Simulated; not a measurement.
# Charge states of Mg_Si in SiC

Mg on a Si site (Mg_Si) in SiC (F4̄3m), in a supercell of 54 atoms. The total energies were computed with r²SCAN. Formation energies are given with chemical potentials of the pure elements. For Si that is the Si-rich limit. Other conditions shift all charge states alike, by an amount that depends on the compounds of Mg too. The solid line is the lowest formation energy, dotted lines continue each charge state, and the slope is the charge.

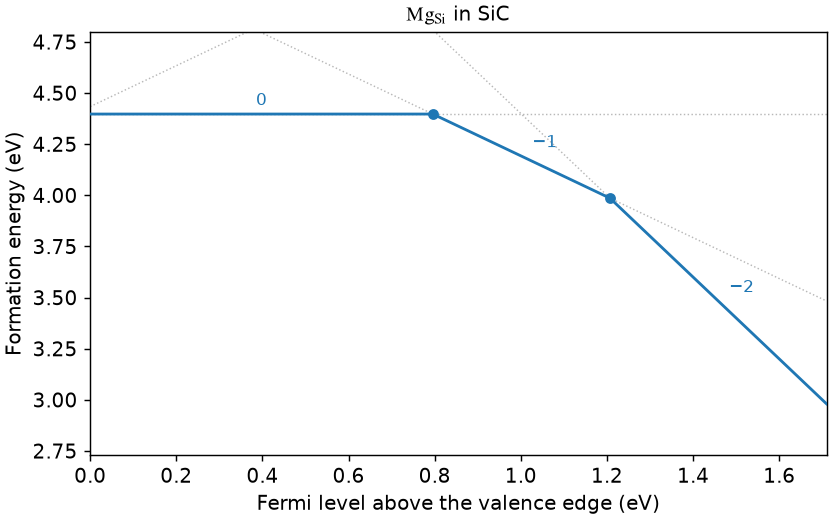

As the Fermi level rises through the gap, the lowest state goes 0 → −1 → −2. The transition levels are ε(0/−1) = 0.80 eV and ε(−1/−2) = 1.21 eV, counted from the valence edge. ε(+1/0) lies less than 0.2 eV outside the gap, too little to rule it out inside.

```
charge state  formation energy at the valence edge (eV)  at the conduction edge (eV)
          +1                                       4.43                         6.14
           0                                       4.40                         4.40
          −1                                       5.19                         3.48
          −2                                       6.40                         2.98
```

Charge states from +1 to −2 were run. The corrections for finite cell size reach 0.92 eV. The gap is 1.71 eV in r²SCAN, as a rule still less than the measured one. The chemical potential of Mg is that of the pure element; where a compound with the host's elements holds it more firmly, the true limit is lower, which raises all these energies alike and leaves the levels alone.

Wall times in the study that this comes from, which may hold more runs than are used here, all on 4 threads of Arm Neoverse V1, shared host:

| run | level | formula | atoms | charge | k-mesh | cutoff | runs | wall time |
| --- | --- | --- | --- | --- | --- | --- | --- | --- |
| relaxation of atoms | r2SCAN | MgSi26C27 | 54 | -2 | 2×2×2 | 500 eV | 1 | 2.1 min |
| relaxation of atoms | r2SCAN, spin-polarised | MgSi26C27 | 54 | -1 | 2×2×2 | 500 eV | 1 | 11 min |
| relaxation of atoms | r2SCAN | MgSi26C27 | 54 | 0 | 2×2×2 | 500 eV | 1 | 6.1 min |
| relaxation of atoms | r2SCAN, spin-polarised | MgSi26C27 | 54 | 0 | 2×2×2 | 500 eV | 1 | 6.3 min |
| relaxation of atoms | r2SCAN, spin-polarised | MgSi26C27 | 54 | +1 | 2×2×2 | 500 eV | 2 | 6.4 to 7.7 min each |
| relaxation of atoms | r2SCAN | SiC | 2 | 0 | 6×6×6 | 500 eV | 1 | 1.1 s |
| SCF, from a saved state | r2SCAN | MgSi26C27 | 54 | -2 | 2×2×2 | 500 eV | 1 | 32 s |
| SCF and fields at the nuclei, from a saved state | r2SCAN, spin-polarised | MgSi26C27 | 54 | -1 | 2×2×2 | 500 eV | 1 | 51 s |
| SCF, from a saved state | r2SCAN | MgSi26C27 | 54 | 0 | 2×2×2 | 500 eV | 1 | 36 s |
| SCF and fields at the nuclei, from a saved state | r2SCAN, spin-polarised | MgSi26C27 | 54 | 0 | 2×2×2 | 500 eV | 1 | 60 s |
| SCF and fields at the nuclei, from a saved state | r2SCAN, spin-polarised | MgSi26C27 | 54 | +1 | 2×2×2 | 500 eV | 2 | 54 s each |
| SCF and bands | r2SCAN | SiC | 2 | 0 | 6×6×6 | 500 eV | 1 | 1.9 s |
| place-levels (post-processing) | r2SCAN | MgSi26C27 | 54 | 0 | – | – | 1 | 0.35 s |

Each time is that of one step. Some steps read the files of earlier runs, which need not all be listed here.
